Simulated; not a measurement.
# A breaking trace: apex to apex contact, between Cu (111) faces with pyramids, part 3 of 7

Wanted: the geometry, energy and conductance at each step of a pull.

DFT PBE, plane waves, PAW; relaxation of a junction, electrodes held but for their tips (the session's first sound run).

So far, conductance of the junction (G₀): step 3 (transmission between the leads, displacement 0 Å) 0.973.

### 5. The open system, displacement 0.3 Å

This step: DFT PBE, plane waves, PAW; transmission of a junction between electrodes.

The transmission is computed for this geometry in the same way.

File input.yaml:

```yaml
crystal:
  lattice:
    - [7.7003928471, 0.0, 0.0]
    - [3.8501964236, 6.6687358247, 0.0]
    - [0.0, 0.0, 21.1787417418]
  atoms:
    - { symbol: Cu, position: [0.722222222, 0.722222222, 1.0e-10] }
    - { symbol: Cu, position: [0.722222222, 0.055555556, 1.0e-10] }
    - { symbol: Cu, position: [0.722222222, 0.388888889, 1.0e-10] }
    - { symbol: Cu, position: [0.055555556, 0.722222222, 1.0e-10] }
    - { symbol: Cu, position: [0.0555555557, 0.0555555557, 1.0e-10] }
    - { symbol: Cu, position: [0.0555555557, 0.3888888887, 1.0e-10] }
    - { symbol: Cu, position: [0.388888889, 0.722222222, 1.0e-10] }
    - { symbol: Cu, position: [0.3888888887, 0.0555555557, 1.0e-10] }
    - { symbol: Cu, position: [0.388888889, 0.388888889, 1.0e-10] }
    - { symbol: Cu, position: [0.8333333333, 0.8333333333, 0.0989568456] }
    - { symbol: Cu, position: [0.833333333, 0.166666667, 0.0989568456] }
    - { symbol: Cu, position: [0.833333333, 0.5, 0.0989568456] }
    - { symbol: Cu, position: [0.166666667, 0.833333333, 0.0989568456] }
    - { symbol: Cu, position: [0.1666666667, 0.1666666667, 0.0989568456] }
    - { symbol: Cu, position: [0.166666667, 0.5, 0.0989568456] }
    - { symbol: Cu, position: [0.5, 0.833333333, 0.0989568456] }
    - { symbol: Cu, position: [0.5, 0.166666667, 0.0989568456] }
    - { symbol: Cu, position: [0.5, 0.5, 0.0989568456] }
    - { symbol: Cu, position: [0.9444444443, 0.9444444443, 0.1979136911] }
    - { symbol: Cu, position: [0.944444444, 0.277777778, 0.1979136911] }
    - { symbol: Cu, position: [0.9444444443, 0.6111111113, 0.1979136911] }
    - { symbol: Cu, position: [0.277777778, 0.944444444, 0.1979136911] }
    - { symbol: Cu, position: [0.277777778, 0.277777778, 0.1979136911] }
    - { symbol: Cu, position: [0.277777778, 0.611111111, 0.1979136911] }
    - { symbol: Cu, position: [0.6111111113, 0.9444444443, 0.1979136911] }
    - { symbol: Cu, position: [0.611111111, 0.277777778, 0.1979136911] }
    - { symbol: Cu, position: [0.611111111, 0.611111111, 0.1979136911] }
    - { symbol: Cu, position: [0.3930541962, 0.3930541962, 0.2924769017] }
    - { symbol: Cu, position: [0.7138916077, 0.3930541962, 0.2924769017] }
    - { symbol: Cu, position: [0.3930541962, 0.7138916077, 0.2924769017] }
    - { symbol: Cu, position: [0.5, 0.5, 0.3898842189] }
    - { symbol: Cu, position: [0.5, 0.5, 0.5111589354] }
    - { symbol: Cu, position: [0.6069458038, 0.6069458038, 0.6085662526] }
    - { symbol: Cu, position: [0.2861083923, 0.6069458038, 0.6085662526] }
    - { symbol: Cu, position: [0.6069458038, 0.2861083923, 0.6085662526] }
    - { symbol: Cu, position: [0.388888889, 0.388888889, 0.7031294631] }
    - { symbol: Cu, position: [0.388888889, 0.722222222, 0.7031294631] }
    - { symbol: Cu, position: [0.3888888887, 0.0555555557, 0.7031294631] }
    - { symbol: Cu, position: [0.722222222, 0.388888889, 0.7031294631] }
    - { symbol: Cu, position: [0.722222222, 0.722222222, 0.7031294631] }
    - { symbol: Cu, position: [0.722222222, 0.055555556, 0.7031294631] }
    - { symbol: Cu, position: [0.0555555557, 0.3888888887, 0.7031294631] }
    - { symbol: Cu, position: [0.055555556, 0.722222222, 0.7031294631] }
    - { symbol: Cu, position: [0.0555555557, 0.0555555557, 0.7031294631] }
    - { symbol: Cu, position: [0.5, 0.5, 0.8020863086] }
    - { symbol: Cu, position: [0.5, 0.833333333, 0.8020863086] }
    - { symbol: Cu, position: [0.5, 0.166666667, 0.8020863086] }
    - { symbol: Cu, position: [0.833333333, 0.5, 0.8020863086] }
    - { symbol: Cu, position: [0.8333333333, 0.8333333333, 0.8020863086] }
    - { symbol: Cu, position: [0.833333333, 0.166666667, 0.8020863086] }
    - { symbol: Cu, position: [0.166666667, 0.5, 0.8020863086] }
    - { symbol: Cu, position: [0.166666667, 0.833333333, 0.8020863086] }
    - { symbol: Cu, position: [0.1666666667, 0.1666666667, 0.8020863086] }
    - { symbol: Cu, position: [0.611111111, 0.611111111, 0.9010431541] }
    - { symbol: Cu, position: [0.6111111113, 0.9444444443, 0.9010431541] }
    - { symbol: Cu, position: [0.611111111, 0.277777778, 0.9010431541] }
    - { symbol: Cu, position: [0.9444444443, 0.6111111113, 0.9010431541] }
    - { symbol: Cu, position: [0.9444444443, 0.9444444443, 0.9010431541] }
    - { symbol: Cu, position: [0.944444444, 0.277777778, 0.9010431541] }
    - { symbol: Cu, position: [0.277777778, 0.611111111, 0.9010431541] }
    - { symbol: Cu, position: [0.277777778, 0.944444444, 0.9010431541] }
    - { symbol: Cu, position: [0.277777778, 0.277777778, 0.9010431541] }
kpoints:
  mp_grid: { grid: [4, 4, 1] }
scf:
  occupations: { method: fermi_dirac, width: 0.1 }
hamiltonian:
  xc: pbe
output:
  transmission:
    leads: [[53, 0]]
    e_range: [-0.42, 0.42]
    de: 0.035
    kmesh: [4, 4]
  write_potential: true
  write_density: true
  volumetric_format: npy
```

Command:

```bash
dft run input.yaml --threads 16 --pin off --max-ram 61440MiB --backend cuda --events-out ev --progress --plain --runs-dir out --max-vram 78GiB
```

Numbers of over 12 decimals in the logs are rounded to 6 here.

The program printed:

```text
[...]
Crystal: 62 atoms, lattice volume = 1087.568 Å³
Basis set: ecut = 420 eV, 21257 PW (Γ)
Bands: 707, of which v1, the nominal top of the filled ones, is band 589 counted from 1 (588 counted from 0)
Symmetry: 12 space group operations
[...]
k-points: 4 of 16
[...]
SCF iter   1: F=—  HF=-410747.824574 eV  |F-HF|=—  |Δ(HF+E_count)|=         —  Δρ=2.75e-3  dr2=3.43e-1  ethr=1.77e-3  ⟨swp⟩=6.0  Hψ=10585  notcnv=0  defer=134
[...]
SCF iter   6: F=—  HF=-410747.812967 eV  |F-HF|=—  |Δ(HF+E_count)|=   3.78e-2  Δρ=6.00e-5  dr2=7.47e-5  ethr=5.57e-8  ⟨swp⟩=2.2  Hψ=4858  notcnv=0  defer=318
[...]
SCF iter   9: F=—  HF=-410747.826604 eV  |F-HF|=—  |Δ(HF+E_count)|=   1.12e-7  Δρ=8.26e-6  dr2=6.76e-7  ethr=3.49e-10  ⟨swp⟩=2.0  Hψ=4145  notcnv=0  defer=317
[...]
SCF iter  11: F=-410747.826604 eV  HF=-410747.826604 eV  |F-HF|=7.97e-9  |Δ(HF+E_count)|=   2.04e-9  Δρ=1.50e-6  dr2=3.14e-8  ethr=8.49e-12  ⟨swp⟩=11.0  Hψ=13274  notcnv=0
SCF 1 converged in 11 iterations: F = -410747.826604 eV  dr2 = 3.14e-8
[...]
transmission: 12 of 108 steps passed
transmission: 27 of 108 steps passed
[...]
transmission: 108 of 108 steps passed
[...]
SCF converged after 11 iterations
[...]
--- Transmission ---
  basis      : 451 plane waves across, 27 finite elements along
  points     : 4, standing for a mesh of 4 x 4
  on the GPU : 4 of these points
[...]
filled         : 21.0 meV over the level at which it is neutral
    channels       : 7.312500e0 a spin
[...]
junction   : crystal 0 to crystal 0, -0.35 to 18.73 Å
    transmission   : 9.462293e-1 a spin
[...]
resistance     : 6.3044e-3 Ω µm² beyond half of each lead's own
```

Run time: 33 s. Hardware: 1 × NVIDIA GB200 with 16 threads of Arm Neoverse V2, shared host; peak memory 4.9 GiB; 3.5 min of CPU time.

This step gave:

- energy at zero smearing: -410747.4395 eV
- transmission at the Fermi level (a spin, zone mean): 0.9462
- potential step in the lower lead: 27.6 meV
- conductance of the junction: 0.9191 G₀

Transmission, one spin against energy, zero at the Fermi level:

```csv
energy (eV),"transmission, one spin"
-0.420,0.968
-0.350,0.958
-0.280,0.946
-0.210,0.917
-0.175,0.884
-0.105,0.795
-0.035,0.972
0.000,0.946
0.035,0.889
0.105,0.854
0.175,0.843
0.210,0.841
0.280,0.849
0.350,0.853
0.420,0.866
```

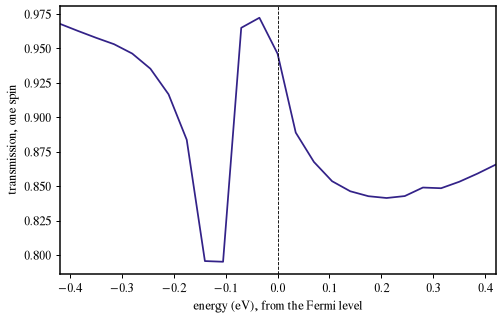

Transmission, one spin, plotted against energy.

The conductance is 0.919 G₀. The conductance is 0.94 times that of the last run that gave one. The lead's Hamiltonian steps by 27.6 meV, which the program calls too much for a lead. The largest term of the program's error estimate is 20 %, from the steps of its leads' Hamiltonians or their offsets.

### 6. Relaxing the junction, displacement 0.6 Å

This step: DFT PBE, plane waves, PAW; relaxation of a junction, electrodes held but for their tips.

The electrodes are moved to a displacement of 0.6 Å, starting from the last relaxed geometry, with the added length put in thirds behind each tip atom and into one gap between the tips; the free atoms then relax.

The cell differs from the one that the last finished run ended in (c 21.179 → 21.479 Å).

File input.yaml:

```yaml
crystal:
  lattice:
    - [7.7003928471, 0.0, 0.0]
    - [3.8501964236, 6.6687358247, 0.0]
    - [0.0, 0.0, 21.4787417418]
  atoms:
    - { symbol: Cu, position: [0.722222222, 0.722222222, 0.0] }
    - { symbol: Cu, position: [0.722222222, 0.055555556, 0.0] }
    - { symbol: Cu, position: [0.722222222, 0.388888889, 0.0] }
    - { symbol: Cu, position: [0.055555556, 0.722222222, 0.0] }
    - { symbol: Cu, position: [0.055555556, 0.055555556, 0.0] }
    - { symbol: Cu, position: [0.055555556, 0.388888889, 0.0] }
    - { symbol: Cu, position: [0.388888889, 0.722222222, 0.0] }
    - { symbol: Cu, position: [0.388888889, 0.055555556, 0.0] }
    - { symbol: Cu, position: [0.388888889, 0.388888889, 0.0] }
    - { symbol: Cu, position: [0.833333333, 0.833333333, 0.097574686] }
    - { symbol: Cu, position: [0.833333333, 0.166666667, 0.097574686] }
    - { symbol: Cu, position: [0.833333333, 0.5, 0.097574686] }
    - { symbol: Cu, position: [0.166666667, 0.833333333, 0.097574686] }
    - { symbol: Cu, position: [0.166666667, 0.166666667, 0.097574686] }
    - { symbol: Cu, position: [0.166666667, 0.5, 0.097574686] }
    - { symbol: Cu, position: [0.5, 0.833333333, 0.097574686] }
    - { symbol: Cu, position: [0.5, 0.166666667, 0.097574686] }
    - { symbol: Cu, position: [0.5, 0.5, 0.097574686] }
    - { symbol: Cu, position: [0.944444444, 0.944444444, 0.195149372] }
    - { symbol: Cu, position: [0.944444444, 0.277777778, 0.195149372] }
    - { symbol: Cu, position: [0.944444444, 0.611111111, 0.195149372] }
    - { symbol: Cu, position: [0.277777778, 0.944444444, 0.195149372] }
    - { symbol: Cu, position: [0.277777778, 0.277777778, 0.195149372] }
    - { symbol: Cu, position: [0.277777778, 0.611111111, 0.195149372] }
    - { symbol: Cu, position: [0.611111111, 0.944444444, 0.195149372] }
    - { symbol: Cu, position: [0.611111111, 0.277777778, 0.195149372] }
    - { symbol: Cu, position: [0.611111111, 0.611111111, 0.195149372] }
    - { symbol: Cu, position: [0.393054196, 0.393054196, 0.288391789] }
    - { symbol: Cu, position: [0.713891608, 0.393054196, 0.288391789] }
    - { symbol: Cu, position: [0.393054196, 0.713891608, 0.288391789] }
    - { symbol: Cu, position: [0.5, 0.5, 0.389094356] }
    - { symbol: Cu, position: [0.5, 0.5, 0.513330958] }
    - { symbol: Cu, position: [0.606945804, 0.606945804, 0.614033525] }
    - { symbol: Cu, position: [0.286108392, 0.606945804, 0.614033525] }
    - { symbol: Cu, position: [0.606945804, 0.286108392, 0.614033525] }
    - { symbol: Cu, position: [0.388888889, 0.388888889, 0.707275943] }
    - { symbol: Cu, position: [0.388888889, 0.722222222, 0.707275943] }
    - { symbol: Cu, position: [0.388888889, 0.055555556, 0.707275943] }
    - { symbol: Cu, position: [0.722222222, 0.388888889, 0.707275943] }
    - { symbol: Cu, position: [0.722222222, 0.722222222, 0.707275943] }
    - { symbol: Cu, position: [0.722222222, 0.055555556, 0.707275943] }
    - { symbol: Cu, position: [0.055555556, 0.388888889, 0.707275943] }
    - { symbol: Cu, position: [0.055555556, 0.722222222, 0.707275943] }
    - { symbol: Cu, position: [0.055555556, 0.055555556, 0.707275943] }
    - { symbol: Cu, position: [0.5, 0.5, 0.804850628] }
    - { symbol: Cu, position: [0.5, 0.833333333, 0.804850628] }
    - { symbol: Cu, position: [0.5, 0.166666667, 0.804850628] }
    - { symbol: Cu, position: [0.833333333, 0.5, 0.804850628] }
    - { symbol: Cu, position: [0.833333333, 0.833333333, 0.804850628] }
    - { symbol: Cu, position: [0.833333333, 0.166666667, 0.804850628] }
    - { symbol: Cu, position: [0.166666667, 0.5, 0.804850628] }
    - { symbol: Cu, position: [0.166666667, 0.833333333, 0.804850628] }
    - { symbol: Cu, position: [0.166666667, 0.166666667, 0.804850628] }
    - { symbol: Cu, position: [0.611111111, 0.611111111, 0.902425314] }
    - { symbol: Cu, position: [0.611111111, 0.944444444, 0.902425314] }
    - { symbol: Cu, position: [0.611111111, 0.277777778, 0.902425314] }
    - { symbol: Cu, position: [0.944444444, 0.611111111, 0.902425314] }
    - { symbol: Cu, position: [0.944444444, 0.944444444, 0.902425314] }
    - { symbol: Cu, position: [0.944444444, 0.277777778, 0.902425314] }
    - { symbol: Cu, position: [0.277777778, 0.611111111, 0.902425314] }
    - { symbol: Cu, position: [0.277777778, 0.944444444, 0.902425314] }
    - { symbol: Cu, position: [0.277777778, 0.277777778, 0.902425314] }
kpoints:
  mp_grid: { grid: [2, 2, 1] }
scf:
  occupations: { method: fermi_dirac, width: 0.1 }
hamiltonian:
  xc: pbe
relax:
  constraints:
    - { sites: [0, 1, 2, 3, 4, 5, 6, 7, 8, 9, 10, 11, 12, 13, 14, 15, 16, 17, 18, 19, 20, 21, 22, 23, 24, 25, 26, 35, 36, 37, 38, 39, 40, 41, 42, 43, 44, 45, 46, 47, 48, 49, 50, 51, 52, 53, 54, 55, 56, 57, 58, 59, 60, 61] }
  f_tol: 0.05
  max_steps: 45
```

The program printed:

```text
[...]
Crystal: 62 atoms, lattice volume = 1102.974 Å³
Basis set: ecut = 420 eV, 21509 PW (Γ), exchange–correlation on 108×108×288 points (8 copies of the dense FFT grid, shifted against one another)
Bands: 707, of which v1, the nominal top of the filled ones, is band 589 counted from 1 (588 counted from 0)
Symmetry: 12 space group operations
[...]
k-points: 2 of 4
[...]
- { symbol: Cu, position: [0.388889, 0.388889, 1.4516126226676325e-10] }
    - { symbol: Cu, position: [0.833333, 0.833333, 0.097575] }
    - { symbol: Cu, position: [0.833333, 0.166667, 0.097575] }
    - { symbol: Cu, position: [0.833333, 0.500000, 0.097575] }
    - { symbol: Cu, position: [0.166667, 0.833333, 0.097575] }
[...]
- { symbol: Cu, position: [0.944444, 0.277777778, 0.902425] }
    - { symbol: Cu, position: [0.277778, 0.611111, 0.902425] }
    - { symbol: Cu, position: [0.277778, 0.944444, 0.902425] }
    - { symbol: Cu, position: [0.277777778, 0.277778, 0.902425] }
[key lines of the parts left out:]
SCF converged after 9 iterations
```

It took 3.5 s on 1 × NVIDIA GB200 with 16 threads; peak memory 1.5 GiB.

The steps of the relaxation:

```csv
step,energy less that of the first step (eV),largest force component (eV/Å)
1,0.0000,0.2542
2,-0.0103,0.1869
3,-0.0209,0.0149
```

The run keeps the 12 symmetry operations that it works with, so distortions that break them were not tested.

The atoms that moved most (Å):

```csv
atom,dx,dy,dz,length
Cu32,0.000,0.000,0.063,0.063
Cu31,0.000,0.000,-0.063,0.063
Cu28,0.004,0.003,0.011,0.012
Cu30,0.000,-0.005,0.011,0.012
Cu29,-0.004,0.003,0.011,0.012
Cu35,0.000,0.005,-0.011,0.012
Cu34,0.004,-0.003,-0.011,0.012
Cu33,-0.004,-0.003,-0.011,0.012
```

The largest force component on a free atom ends at 0.015 eV/Å, under the limit of 0.05. The apex atoms end 2.79 Å apart.

(Part 3 of 7 ends here.)

[Logs are printed without paths, hosts, clocks, repeated set-up lines and the standing remarks that a program may print on its own settings, such as how far it seeks lower states.]

[Hosts, paths, dates, database ids (printed as entryN), source tags and the programs' standing remarks are cut or masked in the printed files.]
